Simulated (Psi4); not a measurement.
Field calculation, with input and output: BCl$_{2}$F

- system: BCl$_{2}$F, SMILES FB(Cl)Cl
- method: MP2.5/6-311G*, RHF, in an applied electric field (Psi4 1.11)

The geometry comes from this level: GFN2-xTB.

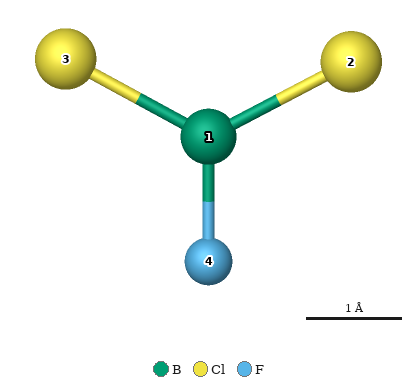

Fig. 1: The structure (ball-and-stick view, seen on its broad side; atoms are numbered from 1 in the order of the input).

### The input (bcl2f.dat)
```
memory 1.6 GB

molecule mol {
  0 1
  B     -0.037880    -0.063210    -0.000480
  Cl     1.671570    -0.146640     0.013750
  Cl    -0.914230     1.407130    -0.016990
  F     -0.719460    -1.197280     0.003720
  units angstrom
  symmetry c1
  no_reorient
  no_com
}

set globals {
  basis          6-311G*
  reference      rhf
  scf_type       disk_df
  freeze_core    true
  mp_type        df
  perturb_h      true
  perturb_with   dipole
  perturb_dipole [-0.0, -0.01, -0.0]
}

e_tot, wfn = energy("mp2.5", return_wfn=True)
```

Machine: 1 thread of Intel Xeon (Granite Rapids), 16 GiB of memory available, shared host.

Run as:
```bash
psi4 -i bcl2f.dat -o bcl2f.out -n 1
```

### Output
```
Psi4 1.11 release

   => Loading Basis Set <=

    Name: 6-311G*
    Role: ORBITAL
    Keyword: BASIS

         ---------------------------------------------------------
                                   SCF
                              RHF Reference
                        1 Threads,   1525 MiB Core
         ---------------------------------------------------------

  ==> Geometry <==

    Molecular point group: c1
    Full point group: C1

    Geometry (in Angstrom), charge = 0, multiplicity = 1:

       Center              X                  Y                   Z               Mass
    ------------   -----------------  -----------------  -----------------  -----------------
         B           -0.037880000000    -0.063210000000    -0.000480000000    11.009305360000
         CL           1.671570000000    -0.146640000000     0.013750000000    34.968852682000
         CL          -0.914230000000     1.407130000000    -0.016990000000    34.968852682000
         F           -0.719460000000    -1.197280000000     0.003720000000    18.998403162730

  Running in c1 symmetry.

  Rotational constants: A =      0.22496  B =      0.10593  C =      0.07202 [cm^-1]
  Rotational constants: A =   6744.10918  B =   3175.79486  C =   2159.08428 [MHz]
  Nuclear repulsion =  183.052041889039288

  Charge       = 0
  Multiplicity = 1
  Electrons    = 48
  Nalpha       = 24
  Nbeta        = 24

  ==> Algorithm <==

  SCF Algorithm Type is DISK_DF.
  DIIS enabled.
  MOM disabled.
  Fractional occupation disabled.
  Guess Type is SAD.
  Energy threshold   = 1.00e-08
  Density threshold  = 1.00e-08
  Integral threshold = 1.00e-12

  ==> Primary Basis <==

  Basis Set: 6-311G*
    Blend: 6-311G*
    Number of shells: 40
    Number of basis functions: 88
    Number of Cartesian functions: 92
    Spherical Harmonics?: true
    Max angular momentum: 2

   => Loading Basis Set <=

    Name: (6-311G* AUX)
    Role: JKFIT
    Keyword: DF_BASIS_SCF

  ==> Integral Setup <==

  ==> DiskDFJK: Density-Fitted J/K Matrices <==

    J tasked:                  Yes
    K tasked:                  Yes
    wK tasked:                  No
    Integrals threads:           1
    Memory [MiB]:             1144
    Algorithm:                Core
    Integral Cache:           SAVE
    Schwarz Cutoff:          1E-12
    Fitting Condition:       1E-10

   => Auxiliary Basis Set <=

  Basis Set: (6-311G* AUX)
    Blend: CC-PVTZ-JKFIT
    Number of shells: 124
    Number of basis functions: 400
    Number of Cartesian functions: 482
    Spherical Harmonics?: true
    Max angular momentum: 4

  Perturbing V by -0.010000 mu(y).
  Minimum eigenvalue in the overlap matrix is 1.3867234833E-02.
  Reciprocal condition number of the overlap matrix is 3.2693001528E-03.
    Using symmetric orthogonalization.

  ==> Pre-Iterations <==

  SCF Guess: Superposition of Atomic Densities via on-the-fly atomic UHF (no occupation information).

   -------------------------
    Irrep   Nso     Nmo
   -------------------------
     A         88      88
   -------------------------
    Total      88      88
   -------------------------

  ==> Iterations <==

                           Total Energy        Delta E     RMS |[F,P]|

   @DF-RHF iter SAD: -1042.95118248591371   -1.04295e+03   0.00000e+00
   @DF-RHF iter   1: -1043.26691376882104   -3.15731e-01   3.98779e-03 ADIIS/DIIS
   @DF-RHF iter   2: -1043.30106532824243   -3.41516e-02   2.40286e-03 ADIIS/DIIS
   @DF-RHF iter   3: -1043.31461693203573   -1.35516e-02   2.91894e-04 ADIIS/DIIS
   @DF-RHF iter   4: -1043.31524153251644   -6.24600e-04   1.03526e-04 ADIIS/DIIS
   @DF-RHF iter   5: -1043.31533885556314   -9.73230e-05   2.81072e-05 DIIS
   @DF-RHF iter   6: -1043.31534581059032   -6.95503e-06   8.12898e-06 DIIS
   @DF-RHF iter   7: -1043.31534637431196   -5.63722e-07   1.93705e-06 DIIS
   @DF-RHF iter   8: -1043.31534641353596   -3.92240e-08   4.85790e-07 DIIS
   @DF-RHF iter   9: -1043.31534641645794   -2.92198e-09   1.01095e-07 DIIS
   @DF-RHF iter  10: -1043.31534641655639   -9.84528e-11   2.87652e-08 DIIS
   @DF-RHF iter  11: -1043.31534641656322   -6.82121e-12   8.02102e-09 DIIS
  Energy and wave function converged.

  ==> Post-Iterations <==

    Orbital Energies [Eh]
    ---------------------

    Doubly Occupied:

       1A   -104.863112     2A   -104.846928     3A    -26.341592
       4A    -10.592403     5A    -10.575602     6A     -8.060488
       7A     -8.058134     8A     -8.057783     9A     -8.043596
      10A     -8.041233    11A     -8.040839    12A     -7.777650
      13A     -1.662219    14A     -1.165584    15A     -1.123416
      16A     -0.823250    17A     -0.740341    18A     -0.722970
      19A     -0.663786    20A     -0.566354    21A     -0.525812
      22A     -0.509871    23A     -0.479059    24A     -0.466327

    Virtual:

      25A      0.112855    26A      0.183751    27A      0.259688
      28A      0.267274    29A      0.343910    30A      0.358805
      31A      0.367363    32A      0.407305    33A      0.439036
      34A      0.446828    35A      0.462146    36A      0.477654
      37A      0.530922    38A      0.605397    39A      0.774729
      40A      0.921536    41A      0.967054    42A      0.980714
      43A      1.036706    44A      1.084310    45A      1.100432
      46A      1.118272    47A      1.132229    48A      1.138447
      49A      1.186653    50A      1.319845    51A      1.329469
      52A      1.369731    53A      1.379606    54A      1.485822
      55A      1.524000    56A      1.610497    57A      1.742276
      58A      1.789907    59A      1.983242    60A      1.998888
      61A      2.482455    62A      2.485581    63A      2.503947
      64A      2.526691    65A      2.543715    66A      2.592821
      67A      2.747219    68A      2.766616    69A      4.186050
      70A      4.207866    71A      4.380121    72A      4.460553
      73A      4.785632    74A      6.682048    75A      6.760574
      76A      6.894171    77A     10.348776    78A     10.445079
      79A     15.120982    80A     26.300666    81A     26.320079
      82A     26.327294    83A     26.373361    84A     26.747337
      85A     26.871235    86A     68.656208    87A    219.198877
      88A    219.298274

    Final Occupation by Irrep:
              A
    DOCC [    24 ]
    NA   [    24 ]
    NB   [    24 ]

  @DF-RHF Final Energy: -1043.31534641656322

   => Energetics <=

    Nuclear Repulsion Energy =            183.0520418890392875
    One-Electron Energy =               -1807.2380802938371289
    Two-Electron Energy =                 580.8706919882345119
    Total Energy =                      -1043.3153464165632158

Computation Completed

Properties will be evaluated at   0.000000,   0.000000,   0.000000 [a0]

Properties computed using the SCF density matrix

 Multipole Moments:

 ------------------------------------------------------------------------------------
     Multipole            Electronic (a.u.)      Nuclear  (a.u.)        Total (a.u.)
 ------------------------------------------------------------------------------------

 L = 1.  Multiply by 2.5417464519 to convert [e a0] to [Debye]
 Dipole X            :        -11.7216654           11.7356528            0.0139873
 Dipole Y            :        -19.1169076           19.5336454            0.4167378
 Dipole Z            :          0.0426678           -0.0453534           -0.0026857
 Magnitude           :                                                    0.4169812

 ------------------------------------------------------------------------------------

	total time  =          1 seconds =       0.02 minutes
  Constructing Basis Sets for DFOCC...

   => Loading Basis Set <=

    Name: (6-311G* AUX)
    Role: JKFIT
    Keyword: DF_BASIS_SCF

   => Loading Basis Set <=

    Name: (6-311G* AUX)
    Role: RIFIT
    Keyword: DF_BASIS_CC

  Module DFOCC Options:
  ----------------------------------------------------------------------------
  ACTIVE                        => (empty)
  BASIS_RELATIVISTIC            => (empty)
  BENCH                         => (empty)
  CC_DIIS_MAX_VECS              => (empty)
  CC_DIIS_MIN_VECS              => (empty)
  CC_LAMBDA                     => (empty)
  CC_MAXITER                    => (empty)
  CC_TYPE                       => (empty)
  CHOLESKY                      => FALSE           !
  CHOLESKY_TOLERANCE            => (empty)
  CI_TYPE                       => (empty)
  COMPUT_S2                     => (empty)
  CUBEPROP_BASIS_FUNCTIONS      => (empty)
  CUBEPROP_FILEPATH             => (empty)
  CUBEPROP_ISOCONTOUR_THRESHOLD => (empty)
  CUBEPROP_ORBITALS             => (empty)
  CUBEPROP_TASKS                => (empty)
  CUBIC_BASIS_TOLERANCE         => (empty)
  CUBIC_BLOCK_MAX_POINTS        => (empty)
  CUBIC_GRID_OVERAGE            => (empty)
  CUBIC_GRID_SPACING            => (empty)
  CUTOFF                        => (empty)
  DDX                           => (empty)
  DEBUG                         => (empty)
  DERTYPE                       => (empty)
  DF_BASIS_CC                   => (empty)
  DIE_IF_NOT_CONVERGED          => (empty)
  DKH_ORDER                     => (empty)
  DOCC                          => (empty)
  DO_DIIS                       => (empty)
  DO_LEVEL_SHIFT                => (empty)
  DO_SCS                        => FALSE           !
  DO_SOS                        => FALSE           !
  E3_SCALE                      => (empty)
  EKT_IP                        => (empty)
  EXTERNAL_POTENTIAL_SYMMETRY   => (empty)
  E_CONVERGENCE                 => 1e-06           !
  FREEZE_CORE                   => TRUE            !
  FREEZE_CORE_POLICY            => (empty)
  FROZEN_DOCC                   => (empty)
  FROZEN_UOCC                   => (empty)
  HESS_TYPE                     => (empty)
  INTEGRAL_CUTOFF               => (empty)
  INTEGRAL_PACKAGE              => (empty)
  LEVEL_SHIFT                   => (empty)
  LINEQ_SOLVER                  => (empty)
  LITERAL_CFOUR                 => (empty)
  LS_THC_BASIS_TOLERANCE        => (empty)
  LS_THC_DF                     => (empty)
  LS_THC_PRUNING_SCHEME         => (empty)
  LS_THC_RADIAL_POINTS          => (empty)
  LS_THC_SPHERICAL_POINTS       => (empty)
  LS_THC_S_EPSILON              => (empty)
  LS_THC_WEIGHTS_TOLERANCE      => (empty)
  MAT_NUM_COLUMN_PRINT          => (empty)
  MAX_MOGRAD_CONVERGENCE        => (empty)
  MAX_RADIAL_MOMENT             => (empty)
  MBIS_D_CONVERGENCE            => (empty)
  MBIS_MAXITER                  => (empty)
  MBIS_PRUNING_SCHEME           => (empty)
  MBIS_RADIAL_POINTS            => (empty)
  MBIS_SPHERICAL_POINTS         => (empty)
  MOLDEN_WITH_VIRTUAL           => (empty)
  MOLDEN_WRITE                  => (empty)
  MO_DIIS_NUM_VECS              => (empty)
  MO_MAXITER                    => (empty)
  MO_STEP_MAX                   => (empty)
  MP2_AMP_TYPE                  => (empty)
  MP2_OS_SCALE                  => (empty)
  MP2_SOS_SCALE                 => (empty)
  MP2_SOS_SCALE2                => (empty)
  MP2_SS_SCALE                  => (empty)
  MP2_TYPE                      => (empty)
  MP_TYPE                       => DF              !
  NAT_ORBS                      => FALSE           !
  NUM_FROZEN_DOCC               => (empty)
  NUM_FROZEN_UOCC               => (empty)
  NUM_GPUS                      => (empty)
  OCC_ORBS_PRINT                => (empty)
  OEPROP                        => (empty)
  OO_SCALE                      => (empty)
  OPT_METHOD                    => (empty)
  ORBITAL_OPTIMIZER_PACKAGE     => (empty)
  ORB_OPT                       => FALSE           !
  ORB_RESP_SOLVER               => (empty)
  ORTH_TYPE                     => (empty)
  PARENT_SYMMETRY               => (empty)
  PCG_BETA_TYPE                 => (empty)
  PCG_CONVERGENCE               => (empty)
  PCG_MAXITER                   => (empty)
  PCM                           => (empty)
  PE                            => (empty)
  PPL_TYPE                      => (empty)
  PRINT                         => (empty)
  PRINT_NOONS                   => (empty)
  PROPERTIES                    => (empty)
  PROPERTIES_ORIGIN             => (empty)
  PUREAM                        => (empty)
  QCHF                          => (empty)
  QC_MODULE                     => (empty)
  RAS1                          => (empty)
  RAS2                          => (empty)
  RAS3                          => (empty)
  RAS4                          => (empty)
  READ_SCF_3INDEX               => (empty)
  REGULARIZATION                => (empty)
  REG_PARAM                     => (empty)
  RELATIVISTIC                  => (empty)
  REMP_A                        => (empty)
  RESTRICTED_DOCC               => (empty)
  RESTRICTED_UOCC               => (empty)
  RMS_MOGRAD_CONVERGENCE        => (empty)
  R_CONVERGENCE                 => (empty)
  SCF_TYPE                      => DISK_DF         !
  SCREENING                     => (empty)
  SCS_TYPE                      => (empty)
  SOCC                          => (empty)
  SOS_TYPE                      => (empty)
  TRIPLES_IABC_TYPE             => (empty)
  WFN                           => (empty)
  WFN_TYPE                      => DF-OMP2.5       !
  WRITER_FILE_LABEL             => (empty)
  ZORA_BASIS_TOLERANCE          => (empty)
  ZORA_NR_DEBUG                 => (empty)
  ZORA_PRUNING_SCHEME           => (empty)
  ZORA_RADIAL_POINTS            => (empty)
  ZORA_SPHERICAL_POINTS         => (empty)

	For this residual convergence, default PCG convergence is:     1.00e-07
	For this energy convergence, default residual convergence is:     3.16e-07

 ==============================================================================
 ==============================================================================
 ==============================================================================

                    DF-MP2.5

 ==============================================================================
 ==============================================================================
 ==============================================================================

	MO spaces...

	 FC   OCC   VIR   FV
	----------------------
	 12   12    64    0

	Number of basis functions in the DF-CC basis: 406

	Total memory requirement for DF+CC int:     33.51 MB

	Computing DF-MP2 energy ...
	=======================================================================
	Nuclear Repulsion Energy (a.u.)    :   183.05204188903929
	DF-HF Energy (a.u.)                : -1043.31534641656322
	REF Energy (a.u.)                  : -1043.31534641656322
	DF-MP2 Correlation Energy (a.u.)   :    -0.56243034144922
	DF-MP2 Total Energy (a.u.)         : -1043.87777675801249
	=======================================================================

	=======================================================================
	================ MP2.5 FINAL RESULTS ==================================
	=======================================================================
	Nuclear Repulsion Energy (a.u.)    :   183.05204188903929
	SCF Energy (a.u.)                  : -1043.31534641656322
	REF Energy (a.u.)                  : -1043.31534641656322
	DF-MP3 Correlation Energy (a.u.)   :    -0.58083097351710
	DF-MP3 Total Energy (a.u.)         : -1043.89617739008031
	DF-MP2.5 Correlation Energy (a.u.) :    -0.57163065748328
	DF-MP2.5 Total Energy (a.u.)       : -1043.88697707404640
	=======================================================================

	total time  =          0 seconds =       0.00 minutes

    Psi4 run time: 0:00:01.16
```

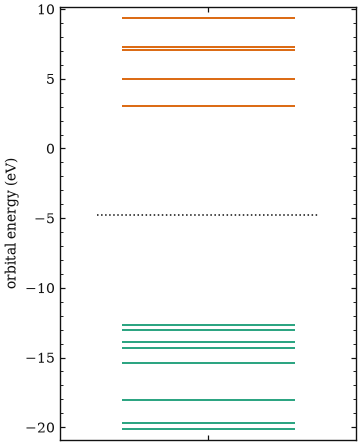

Fig. 2: Orbital energies near the frontier (SCF reference); the dotted line parts filled from empty levels, and levels within 0.02 eV of each other stand side by side. Highest filled −12.69 eV, lowest empty 3.07 eV, 15.76 eV apart.

### Results in brief

- outcome: converged
- total energy: −1043.886977 hartree
- SCF energy: −1043.315346 hartree
- MP2 energy: −1043.877777 hartree
- correlation energy: −0.571631 hartree
- basis functions: 88
- HOMO of the SCF reference: −12.69 eV
- LUMO of the SCF reference: 3.07 eV
- wall time: 1.9 s
- peak memory: 0.25 GiB
